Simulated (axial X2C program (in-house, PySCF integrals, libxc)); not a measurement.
Relativistic diatomic calculation for AtSe⁺

AtSe⁺, single determinant with Ω = 0. The distance is the PBE0 minimum at charge 1. Computed at this level: expectation values, HF and Kohn-Sham, two-component X2C with atomic mean-field Coulomb and Gaunt terms, At dyall-cv3z, Se dyall-cv3z (cores contracted) (axial X2C program (in-house, PySCF integrals, libxc)).

## Summary

- outcome: converged; the levels of theory disagree widely
- hardware: 1 thread of AMD EPYC (Zen 2), 12 GiB of memory available, shared host
- wall time: 4.2 s
- peak memory: 0.58 GiB

## The input
```
{"zs": [85, 34], "q": 1, "bas": ["dyall-cv3z", "dyall-cv3z"], "r0": 2.63, "levels": ["PBE0", "HF", "PBE", "LDA", "BHandHLYP"], "nst": 3}
```

The line is the task of a batch: nuclear charges, charge, bases, the levels to run, a first guess of the distance and further settings. This report covers the levels named above. The log is that of the reference distance, started from orbitals converged before.

The run was one of a batch that the task file lists, launched with:
```bash
python <driver script> task.json out
```

## Log
```
two-component X2C + atomic mean field  PBE0
basis functions 250  fitting functions 1408  grid points 5801
iter        total energy     max residual
   1     -25313.269345146     4.91e-05
   2     -25313.269345147     3.19e-05
   3     -25313.269345147     1.89e-05
   4     -25313.269345147     8.00e-06
converged
one-electron -35770.77413532  Coulomb 10381.02211848  exact exchange -125.32701633  xc functional -383.85884956  nuclear repulsion 609.53453151  atomic mean-field constant -23.86599394
```

## Expectation values by level of theory

```
                                             quantity  PBE0    HF   PBE   LDA  BHandHLYP
effective field for an electron dipole moment (GV/cm)     –     –     –     –          –
           field gradient at the first nucleus (a.u.)  15.7  22.1  14.5  14.5       17.2
          field gradient at the second nucleus (a.u.)  3.48  1.65  3.69  3.77       3.11
                           A∥/gI, first nucleus (MHz)     –     –     –     –          –
                          A∥/gI, second nucleus (MHz)     –     –     –     –          –
```

Each column comes from one determinant, in a basis with contracted cores. A dash marks a value that vanishes by symmetry, wasn't computed or didn't converge. The levels disagree widely: the field gradient at the second nucleus runs from 1.65 to 3.77 a.u. These values aren't reliable properties of the molecule.

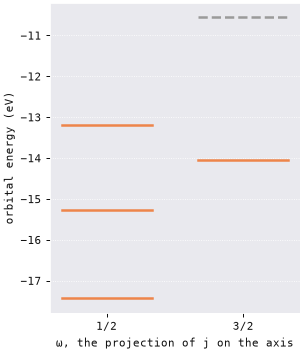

Fig. 1: Orbital energies (PBE0) near the frontier at 2.51 Å, filled (solid) and empty (dashed); the Kramers partners at −ω are degenerate and not drawn. The highest filled spinor (1/2; 80 % Se p, 17 % At p) lies at −13.19 eV, the lowest empty one (3/2; 57 % Se p, 39 % At p) at −10.56 eV.
